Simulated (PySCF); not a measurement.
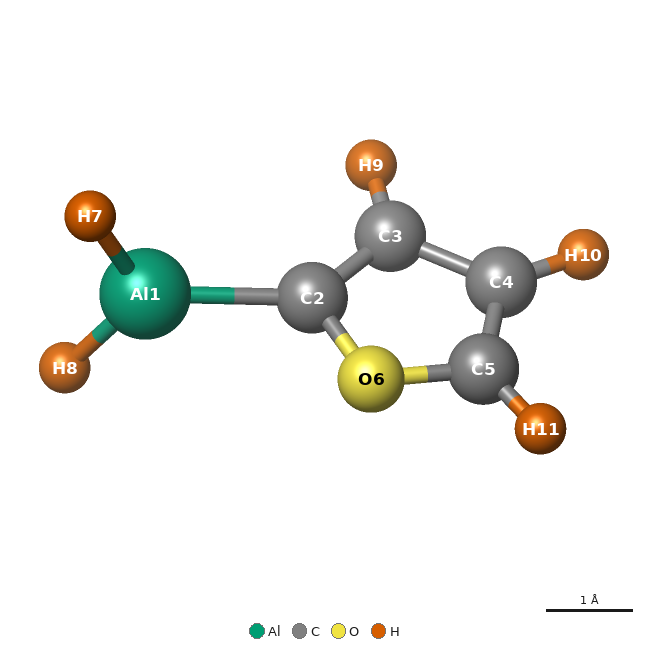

Orthographic view with a scale bar. Computed geometry: PBE0-D3(BJ)/def2-SVP optimisation. No frequency run is at hand to confirm it as a minimum.

Reconstruct the coordinates (Å) as seen: x to the right, y up, z towards the viewer, origin at the mean of the atomic positions.

```xyz
11
C4H5AlO
Al  -2.39   0.06   0.28
C   -0.45   0.02   0.04
C    0.47   0.73  -0.69
C    1.76   0.20  -0.41
C    1.55  -0.81   0.48
O    0.24  -0.93   0.76
H   -3.03   0.97   1.42
H   -3.33  -0.80  -0.67
H    0.24   1.56  -1.37
H    2.72   0.52  -0.82
H    2.22  -1.51   0.98
```

The PBE0-D3(BJ)/def2-SVP geometry optimisation behind this (11 atoms in its input) needed 57 s of wall time on one thread (processor not recorded).
